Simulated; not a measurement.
# Al(100) / 2 layers LiF / Al(100) under bias

How much leaks through the barrier in Al(100) / 2 layers LiF / Al(100)?

Method: plane-wave DFT, PBE+D3(BJ), PAW files; relaxation of a short slab with its lowest layers held, in the first sound run; inputs show where later runs differ.

### Step 1. The structure

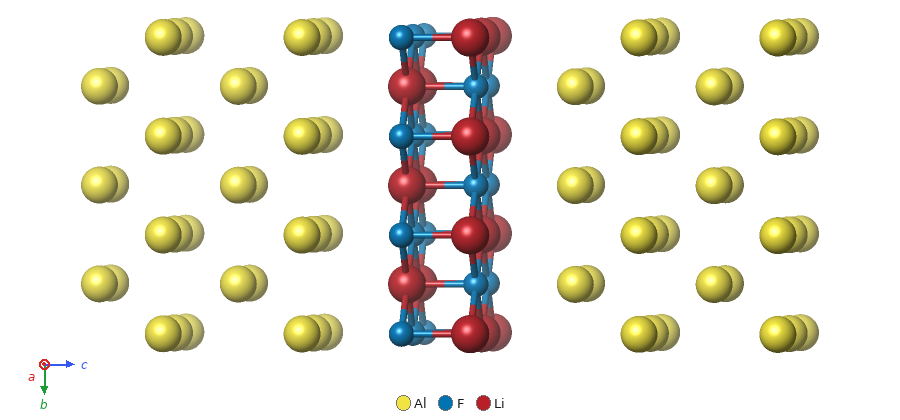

The starting structure, seen from the side, with the c axis across the page (aluminium yellow, fluorine blue, lithium red). 2×3×1 cells are drawn. Some periodic images of atoms are drawn too.

The cell holds 12 atoms: 8 Al, 2 F and 2 Li. Its edges and angles: a = 2.862 Å, b = 2.862 Å, c = 34.946 Å, α = 90.0°, β = 90.0°, γ = 90.0°. It derives from LiF and Al. Vacuum lies along c.

As a file:

```cif
data_structure
_symmetry_space_group_name_H-M 'P 1'
_symmetry_Int_Tables_number 1
_cell_length_a 2.8623
_cell_length_b 2.8623
_cell_length_c 34.9460
_cell_angle_alpha 90.000
_cell_angle_beta 90.000
_cell_angle_gamma 90.000
_cell_volume 286.31
loop_
_atom_site_label
_atom_site_type_symbol
_atom_site_fract_x
_atom_site_fract_y
_atom_site_fract_z
_atom_site_occupancy
Al1 Al 0.50000 0.50000 0.17169 1
Al2 Al 0.00000 0.00000 0.22961 1
Al3 Al 0.50000 0.50000 0.28753 1
Al4 Al 0.00000 0.00000 0.34545 1
F5 F 0.00000 0.00000 0.42843 1
Li6 Li 0.50000 0.50000 0.42843 1
F7 F 0.50000 0.50000 0.48572 1
Li8 Li 0.00000 0.00000 0.48572 1
Al9 Al 0.50000 0.50000 0.56871 1
Al10 Al 0.00000 0.00000 0.62662 1
Al11 Al 0.50000 0.50000 0.68454 1
Al12 Al 0.00000 0.00000 0.74246 1
```

### Step 2. Relaxation of a short slab

The distances at the junction aren't known in advance. A short slab of four layers a side finds them cheaply; its lowest layers are held. D3(BJ) dispersion is added in case the barrier binds weakly; it also acts between the metal's atoms, where it tends to overbind.

Contents of input.yaml:

```yaml
crystal:
  lattice:
    - [2.862347037, 0.0, 0.0]
    - [0.0, 2.862347037, 0.0]
    - [0.0, 0.0, 34.9459846201]
  atoms:
    - { symbol: Al, position: [0.5, 0.5, 0.1716935455] }
    - { symbol: Al, position: [0.0, 0.0, 0.2296110723] }
    - { symbol: Al, position: [0.5, 0.5, 0.287528599] }
    - { symbol: Al, position: [0.0, 0.0, 0.3454461258] }
    - { symbol: F, position: [0.0, 0.0, 0.4284313395] }
    - { symbol: Li, position: [0.5, 0.5, 0.4284313395] }
    - { symbol: F, position: [0.5, 0.5, 0.4857218878] }
    - { symbol: Li, position: [0.0, 0.0, 0.4857218878] }
    - { symbol: Al, position: [0.5, 0.5, 0.5687071014] }
    - { symbol: Al, position: [0.0, 0.0, 0.6266246282] }
    - { symbol: Al, position: [0.5, 0.5, 0.684542155] }
    - { symbol: Al, position: [0.0, 0.0, 0.7424596818] }
kpoints:
  mp_grid: { grid: [9, 9, 1] }
hamiltonian:
  xc: pbe
  dispersion: d3bj
scf:
  occupations: { method: fermi_dirac, width: 0.1 }
relax:
  f_tol: 0.03
  max_steps: 80
  constraints: [{ sites: [0, 1] }]
output:
  write_potential: true
  write_density: true
  volumetric_format: npy
```

Started as:

```bash
$ dft run input.yaml --threads 8 --pin off --max-ram 14336MiB --backend cpu --events-out ev --progress --plain --runs-dir out
```

Numbers of over 12 decimals in the logs are rounded to 6 here.

Log:

```text
Warning: crystal.symmetry: narrowed to the stabiliser of the relax constraints — unitary ops 16 → 8; lowered at sites 0, 1, 10, 11 (the operations that carried what is held of a site onto what its image site leaves free; the constrained walk keeps no symmetry that its constraints do not admit)
Engine: dft, aarch64-unknown-linux-gnu
Pseudopotentials: kind: paw
Pseudopotential: Al, paw, valence charge 3, recommended cutoff 420 eV (normal), Al.paw
Pseudopotential: F, paw, valence charge 7, recommended cutoff 420 eV (normal), F.paw
Pseudopotential: Li, paw, valence charge 3, recommended cutoff 420 eV (normal), Li.paw
Functional definition: PBE
  parameter kappa = 0.804
  parameter beta = 0.066725
  exchange = pbe_x(kappa = kappa, mu = beta*pi^2/3)
  correlation = pbe_c(beta = beta)
Crystal: 12 atoms, lattice volume = 286.314 Å³
Basis set: ecut = 420 eV, 5601 PW (Γ), exchange–correlation on 40×40×480 points (8 copies of the dense FFT grid, shifted against one another)
Bands: 34, of which v1, the nominal top of the filled ones, is band 22 counted from 1 (21 counted from 0)
Symmetry: 8 space group operations
k-points: 15 of 81
Non-local potential: Al, projectors of the file, l = 0: 2, l = 1: 2, l = 2: 1
Non-local potential: F, projectors of the file, l = 0: 2, l = 1: 2, l = 2: 1
Non-local potential: Li, projectors of the file, l = 0: 3, l = 1: 2, l = 2: 1
PAW form: soft (Blöchl's): semilocal exchange-correlation on the pseudo side does not see the compensation charge
PAW one-centre angular grid: Al, 110 points (default); XC on 64 Gauss nodes
PAW one-centre angular grid: F, 110 points (default); XC on 64 Gauss nodes
PAW one-centre angular grid: Li, 110 points (default); XC on 64 Gauss nodes
Initial density: superposition of atomic densities (neutral atoms: chi_scale 0, normalization atom), corrected by the library's trained network
Initial wavefunctions: pseudopotential atomic-orbital guess
Functional: x = pbe(κ = 0.804, μ = 0.219515), c = pbe(β = 0.066725)
SCF iter   1: F=—  HF=-6332.846045 eV  |F-HF|=—  |Δ(HF+E_count)|=         —  Δρ=1.49e-3  dr2=1.19e-1  ethr=1.77e-3  ⟨swp⟩=9.6  Hψ=3021  notcnv=0  defer=3
preconditioner: auto → LDOS  [metal: Δε(μ)=0.045 eV  Ē_g=7.581 eV  σ=0.100 eV  W_gap=0.11  n_scr=22 (ndim 8)  ℏωp=13.2 eV  f_vac=0.308  D(μ)=5.69/eV (n_scr^D=20)  β→1.0]
SCF iter   2: F=—  HF=-6332.842203 eV  |F-HF|=—  |Δ(HF+E_count)|=   3.84e-3  Δρ=5.58e-4  dr2=4.09e-3  ethr=2.70e-4  ⟨swp⟩=1.3  Hψ=650  notcnv=0  defer=21
SCF iter   3: F=—  HF=-6332.842977 eV  |F-HF|=—  |Δ(HF+E_count)|=   7.74e-4  Δρ=4.19e-4  dr2=3.46e-4  ethr=9.30e-6  ⟨swp⟩=2.3  Hψ=754  notcnv=0  defer=21
SCF iter   4: F=—  HF=-6332.842933 eV  |F-HF|=—  |Δ(HF+E_count)|=   4.34e-5  Δρ=2.11e-4  dr2=8.86e-5  ethr=7.87e-7  ⟨swp⟩=2.1  Hψ=762  notcnv=0  defer=21
iter 5 did not close the SCF: its close was put off for the readings that it lacked (scf_convergence_deferred on its scf_iter line)
SCF iter   5: F=-6332.842911 eV  HF=-6332.842915 eV  |F-HF|=3.48e-6  |Δ(HF+E_count)|=   1.87e-5  Δρ=2.33e-5  dr2=5.02e-6  ethr=2.01e-7  ⟨swp⟩=2.0  Hψ=686  notcnv=0  defer=21
SCF iter   6: F=-6332.842915 eV  HF=-6332.842915 eV  |F-HF|=1.94e-7  |Δ(HF+E_count)|=   5.81e-8  Δρ=6.26e-6  dr2=4.32e-7  ethr=1.14e-8  ⟨swp⟩=9.1  Hψ=3801  notcnv=0
SCF 1 converged in 6 iterations: F = -6332.842915 eV  dr2 = 4.32e-7
  greatest PAW one-centre occupation: 1.000 electrons in one spin orbital (limit 2), on the Li atom at site 5 (counted from 0), in its partial waves of l = 0
relax step   1: F+E_penalty+E_count = -6332.84291461 eV  Δ(F+E_penalty+E_count) = +0.000e0 eV  max|allowed force component| = 1.126e-1 eV/Å  Δτ_max = 0.0000 Å  (6 SCF iters, dr2 threshold 2.25e-5 eV, accepted)
Initial density: handed on by an earlier stage of this run
Initial wavefunctions: those handed on with the density
iter 1 solved again at ethr=1.16e-4 eV; its pass at ethr=3.10e-3 eV (dr2=5.10e-2 eV) is discarded
SCF iter   1: F=—  HF=-6332.858074 eV  |F-HF|=—  |Δ(HF+E_count)|=         —  Δρ=1.39e-3  dr2=4.70e-2  ethr=1.16e-4  ⟨swp⟩=1.1  Hψ=1745  notcnv=0  defer=43
preconditioner: auto → LDOS  [metal: Δε(μ)=0.035 eV  Ē_g=7.502 eV  σ=0.100 eV  W_gap=0.09  n_scr=22 (ndim 8)  ℏωp=13.2 eV  f_vac=0.306  D(μ)=5.52/eV (n_scr^D=20)  β→1.0]
SCF iter   2: F=—  HF=-6332.851305 eV  |F-HF|=—  |Δ(HF+E_count)|=   6.77e-3  Δρ=6.58e-4  dr2=4.08e-3  ethr=1.07e-4  ⟨swp⟩=2.4  Hψ=691  notcnv=0  defer=43
SCF iter   3: F=—  HF=-6332.850966 eV  |F-HF|=—  |Δ(HF+E_count)|=   3.39e-4  Δρ=3.44e-4  dr2=1.09e-3  ethr=9.27e-6  ⟨swp⟩=2.0  Hψ=853  notcnv=0  defer=43
SCF iter   4: F=—  HF=-6332.850762 eV  |F-HF|=—  |Δ(HF+E_count)|=   2.04e-4  Δρ=5.70e-5  dr2=5.27e-5  ethr=2.48e-6  ⟨swp⟩=2.0  Hψ=634  notcnv=0  defer=43
SCF iter   5: F=—  HF=-6332.851140 eV  |F-HF|=—  |Δ(HF+E_count)|=   3.77e-4  Δρ=4.64e-5  dr2=4.63e-6  ethr=1.20e-7  ⟨swp⟩=2.5  Hψ=875  notcnv=0  defer=43
SCF iter   6: F=—  HF=-6332.851139 eV  |F-HF|=—  |Δ(HF+E_count)|=   9.92e-7  Δρ=1.13e-5  dr2=5.42e-7  ethr=1.05e-8  ⟨swp⟩=2.1  Hψ=701  notcnv=0  defer=43
SCF iter   7: F=-6332.851139 eV  HF=-6332.851139 eV  |F-HF|=3.19e-8  |Δ(HF+E_count)|=   2.08e-7  Δρ=1.83e-6  dr2=5.61e-8  ethr=2.27e-10  ⟨swp⟩=9.9  Hψ=3305  notcnv=0
SCF 2 converged in 7 iterations: F = -6332.851139 eV  dr2 = 5.61e-8
relax step   2: F+E_penalty+E_count = -6332.85113901 eV  Δ(F+E_penalty+E_count) = -8.224e-3 eV  max|allowed force component| = 5.976e-2 eV/Å  Δτ_max = 0.0555 Å  (7 SCF iters, accepted)
SCF iter   1: F=—  HF=-6332.857508 eV  |F-HF|=—  |Δ(HF+E_count)|=         —  Δρ=1.12e-3  dr2=9.06e-2  ethr=7.48e-4  ⟨swp⟩=3.9  Hψ=1316  notcnv=0  defer=42
preconditioner: auto → LDOS  [metal: Δε(μ)=0.049 eV  Ē_g=7.553 eV  σ=0.100 eV  W_gap=0.12  n_scr=22 (ndim 8)  ℏωp=13.2 eV  f_vac=0.304  D(μ)=5.21/eV (n_scr^D=20)  β→1.0]
SCF iter   2: F=—  HF=-6332.853581 eV  |F-HF|=—  |Δ(HF+E_count)|=   3.93e-3  Δρ=3.88e-4  dr2=3.07e-3  ethr=2.06e-4  ⟨swp⟩=1.1  Hψ=633  notcnv=0  defer=42
SCF iter   3: F=—  HF=-6332.853353 eV  |F-HF|=—  |Δ(HF+E_count)|=   2.29e-4  Δρ=1.85e-4  dr2=4.26e-4  ethr=6.99e-6  ⟨swp⟩=2.0  Hψ=690  notcnv=0  defer=42
SCF iter   4: F=—  HF=-6332.853329 eV  |F-HF|=—  |Δ(HF+E_count)|=   2.34e-5  Δρ=1.26e-4  dr2=3.77e-5  ethr=9.67e-7  ⟨swp⟩=2.1  Hψ=710  notcnv=0  defer=42
SCF iter   5: F=—  HF=-6332.853662 eV  |F-HF|=—  |Δ(HF+E_count)|=   3.32e-4  Δρ=3.89e-5  dr2=4.45e-6  ethr=8.57e-8  ⟨swp⟩=2.2  Hψ=798  notcnv=0  defer=42
SCF iter   6: F=—  HF=-6332.853661 eV  |F-HF|=—  |Δ(HF+E_count)|=   5.47e-7  Δρ=5.41e-6  dr2=2.39e-7  ethr=1.01e-8  ⟨swp⟩=2.3  Hψ=718  notcnv=0  defer=42
SCF iter   7: F=-6332.853661 eV  HF=-6332.853661 eV  |F-HF|=6.81e-9  |Δ(HF+E_count)|=   5.78e-8  Δρ=1.51e-6  dr2=1.62e-8  ethr=2.27e-10  ⟨swp⟩=9.9  Hψ=3171  notcnv=0
SCF 3 converged in 7 iterations: F = -6332.853661 eV  dr2 = 1.62e-8
  greatest PAW one-centre occupation: 1.000 electrons in one spin orbital (limit 2), on the Li atom at site 7 (counted from 0), in its partial waves of l = 0
relax step   3: F+E_penalty+E_count = -6332.85366105 eV  Δ(F+E_penalty+E_count) = -2.522e-3 eV  max|allowed force component| = 3.667e-2 eV/Å  Δτ_max = 0.0620 Å  (7 SCF iters, accepted)
SCF iter   1: F=—  HF=-6332.854731 eV  |F-HF|=—  |Δ(HF+E_count)|=         —  Δρ=6.07e-4  dr2=1.94e-2  ethr=7.78e-4  ⟨swp⟩=2.7  Hψ=1081  notcnv=0  defer=38
preconditioner: auto → LDOS  [metal: Δε(μ)=0.053 eV  Ē_g=7.543 eV  σ=0.100 eV  W_gap=0.13  n_scr=22 (ndim 8)  ℏωp=13.2 eV  f_vac=0.303  D(μ)=5.15/eV (n_scr^D=20)  β→1.0]
SCF iter   2: F=—  HF=-6332.853929 eV  |F-HF|=—  |Δ(HF+E_count)|=   8.02e-4  Δρ=2.41e-4  dr2=9.25e-4  ethr=4.42e-5  ⟨swp⟩=1.2  Hψ=633  notcnv=0  defer=39
SCF iter   3: F=—  HF=-6332.853819 eV  |F-HF|=—  |Δ(HF+E_count)|=   1.10e-4  Δρ=9.72e-5  dr2=1.27e-4  ethr=2.10e-6  ⟨swp⟩=2.0  Hψ=726  notcnv=0  defer=39
SCF iter   4: F=—  HF=-6332.853809 eV  |F-HF|=—  |Δ(HF+E_count)|=   1.09e-5  Δρ=5.00e-5  dr2=2.27e-5  ethr=2.89e-7  ⟨swp⟩=2.0  Hψ=614  notcnv=0  defer=39
SCF iter   5: F=—  HF=-6332.854187 eV  |F-HF|=—  |Δ(HF+E_count)|=   3.78e-4  Δρ=2.18e-5  dr2=1.61e-6  ethr=5.17e-8  ⟨swp⟩=2.0  Hψ=786  notcnv=0  defer=39
SCF iter   6: F=-6332.854187 eV  HF=-6332.854187 eV  |F-HF|=3.79e-10  |Δ(HF+E_count)|=   7.67e-8  Δρ=2.90e-6  dr2=6.46e-8  ethr=2.27e-10  ⟨swp⟩=9.3  Hψ=3643  notcnv=0
SCF 4 converged in 6 iterations: F = -6332.854187 eV  dr2 = 6.46e-8
relax step   4: F+E_penalty+E_count = -6332.85418661 eV  Δ(F+E_penalty+E_count) = -5.256e-4 eV  max|allowed force component| = 1.115e-2 eV/Å  Δτ_max = 0.0351 Å  (6 SCF iters, accepted)
NSCF: frozen V_eff on 15 k-points
the band table was solved once a step of the walk had ended and its energy, with any forces and stress, was formed, with the checks that follow a solve (3593 applications of the Hamiltonian). They found nothing against the state; the energy, forces and stress were not computed again (output.eigenvalues in the input reference)
WARN: The output density's exchange-correlation potential varies sharply where the density is thin. Do not read a vacuum level from v_tot or v_xc, or from such a field of the output density. On a cell that repeats whose density bears no net charge and no dipole along the vacuum's axis use v_es (v_loc + v_h of the components); under efield.dipole_correction with no amplitude use v_es + v_field, which holds any externa [...]
SCF converged after 6 iterations
Free energy (F): -6332.854187 eV
Harris-Foulkes:  -6332.854187 eV  (|F-HF|=3.79e-10)
Internal energy: -6332.695916 eV  (E = F + TS)
E sigma→0 (E₀):  -6332.775051 eV
Entropy (-TS):   -0.158271 eV (-13.189 meV/atom)
Fermi energy:    2.556696 eV
--- Per-component energies (eV) ---
  E_band       = -327.724592
  E_kinetic    = 630.220731
  E_local      = -30543.446219  (includes V_loc(G=0)·N_el)
  E_nonlocal   = 164.229248
  E_hartree    = 15033.081541
  E_xc         = -494.879937
  E_vxc        = -458.328811  (∫ρ·V_xc dr)
  E_paw        = -4181.370240  (= ΣΔE_a)
  E_vpaw       = -186.584088  (= ΣTr[D̂ρ^β])
  E_aug_tail   = 0.004333  (compensation charges beyond the density's cutoff)
  E_ewald      = 13062.185999
  E_disp       = -2.721372  (pairwise vdW)
  E_smearing   = -0.158271  (= −TS)
  E_closure    = -0.000000  (closes the sum)
  Σ components = -6332.854187   (vs F -6332.854187, Δ=0.00e0)
--- Forces (eV/Å), atoms counted from 1 ---
  atom   1  Al     0.00000000     0.00000000    -0.08625381
  atom   2  Al     0.00000000     0.00000000     0.07466615
  atom   3  Al     0.00000000     0.00000000     0.00583614
  atom   4  Al    -0.00000000     0.00000000    -0.00348365
  atom   5  F      0.00000000     0.00000000     0.00065647
  atom   6  Li     0.00000000     0.00000000     0.00490973
  atom   7  F     -0.00000000     0.00000000    -0.00348794
  atom   8  Li     0.00000000     0.00000000    -0.00126766
  atom   9  Al    -0.00000000     0.00000000     0.01114926
  atom  10  Al     0.00000000     0.00000000    -0.00539828
  atom  11  Al    -0.00000000     0.00000000    -0.00222227
  atom  12  Al    -0.00000000     0.00000000     0.00489286
  max |Σ_I F_I| component: 3.00e-6 eV/Å
--- Band table (eV; the first three rows and the last of 15) ---
  k-point 0: bands = [... 18 lower, 0.6014, 0.7184, 3.9752, 4.1237, 6.2361, 6.4147, 7.1784, 7.8720, ... 8 higher]
  k-point 1: bands = [... 18 lower, 0.8087, 0.9048, 4.1746, 4.3102, 5.5177, 5.5843, 6.4392, 6.5794, ... 8 higher]
  k-point 2: bands = [... 18 lower, 1.4100, 1.4768, 2.4887, 2.5604, 3.7188, 3.7658, 4.8054, 4.9357, ... 8 higher]
  k-point 14: bands = [... 18 lower, 1.6076, 1.6756, 2.1821, 2.1837, 2.8031, 2.8633, 3.0770, 3.1224, ... 8 higher]
--- Relaxed structure (4 steps of the walk, 4 accepted, 0 SCFs on fresh bases) ---
  F+E_penalty+E_count = -6332.85418661 eV   max|allowed force component| = 1.115e-2 eV/Å
  atoms:
    - { symbol: Al, position: [0.500000, 0.500000, 0.171694] }
    - { symbol: Al, position: [0.0, 0.0, 0.229611] }
    - { symbol: Al, position: [0.500000, 0.500000, 0.289195] }
    - { symbol: Al, position: [0, 0.0, 0.347872] }
    - { symbol: F, position: [0, 0.0, 0.428503] }
    - { symbol: Li, position: [0.500000, 0.500000, 0.429095] }
    - { symbol: F, position: [0.500000, 0.500000, 0.486025] }
    - { symbol: Li, position: [0, 0.0, 0.485487] }
    - { symbol: Al, position: [0.500000, 0.500000, 0.566827] }
    - { symbol: Al, position: [0, 0.0, 0.625980] }
    - { symbol: Al, position: [0.500000, 0.500000, 0.686413] }
    - { symbol: Al, position: [0, 0.0, 0.745498] }
```

Wall time 6.4 s (8 threads of Arm Neoverse V2, shared host); peak memory 0.75 GiB; 46 s of CPU time.

The steps of the relaxation:

```tsv
step	energy less that of the first step (eV)	largest force component (eV/Å)
1	0.0000	0.1126
2	-0.0082	0.0598
3	-0.0107	0.0367
4	-0.0113	0.0111
```

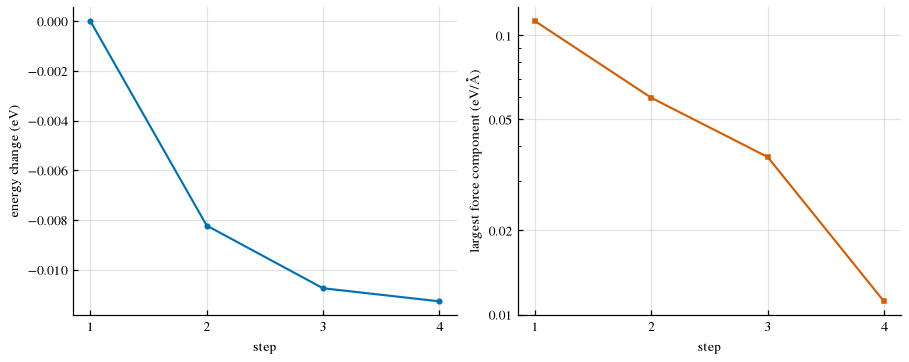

Energy and largest force along the relaxation.

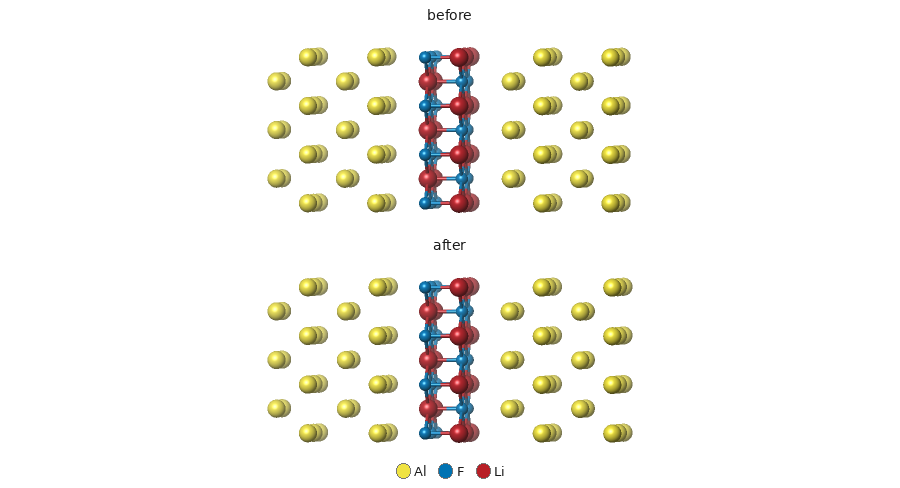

Before and after, at one scale.

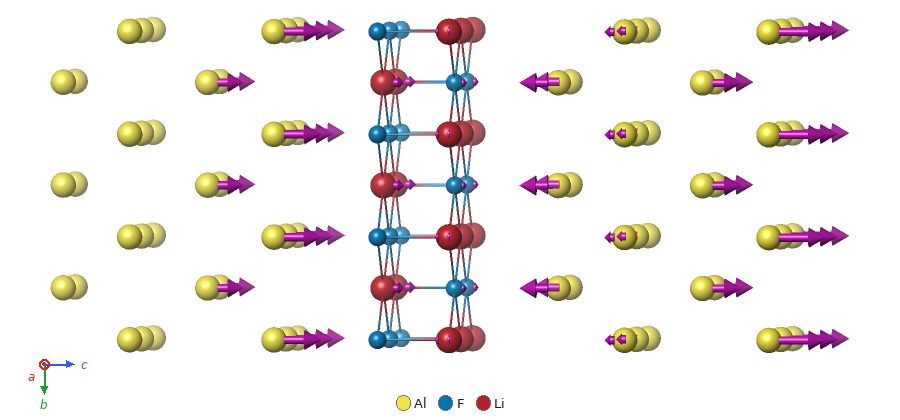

Displacements in the relaxation, exaggerated; the longest in the cell stands for 0.11 Å. 2×3×1 cells are drawn. Some periodic images of atoms are drawn too.

The atoms that moved most (Å):

```tsv
atom	dx	dy	dz	length
Al12	0.000	0.000	0.106	0.106
Al4	0.000	0.000	0.085	0.085
Al9	0.000	0.000	-0.066	0.066
Al11	0.000	0.000	0.065	0.065
Al3	0.000	0.000	0.058	0.058
Li6	0.000	0.000	0.023	0.023
Al10	0.000	0.000	-0.023	0.023
F7	0.000	0.000	0.011	0.011
```

This step gave:

* free energy: -6332.8542 eV
* energy at zero smearing: -6332.7751 eV
* Fermi energy: 2.557 eV

The largest force component on a free atom ends at 0.011 eV/Å, under the tolerance of 0.03, after 4 steps.

[end of part 1 of 2]

[Logs are printed without paths, hosts, clocks, repeated set-up lines and the standing remarks that a program may print on its own settings, such as how far it seeks lower states.]

[Hosts, paths, dates, database ids (printed as entryN), source tags and the programs' standing remarks are cut or masked in the printed files.]
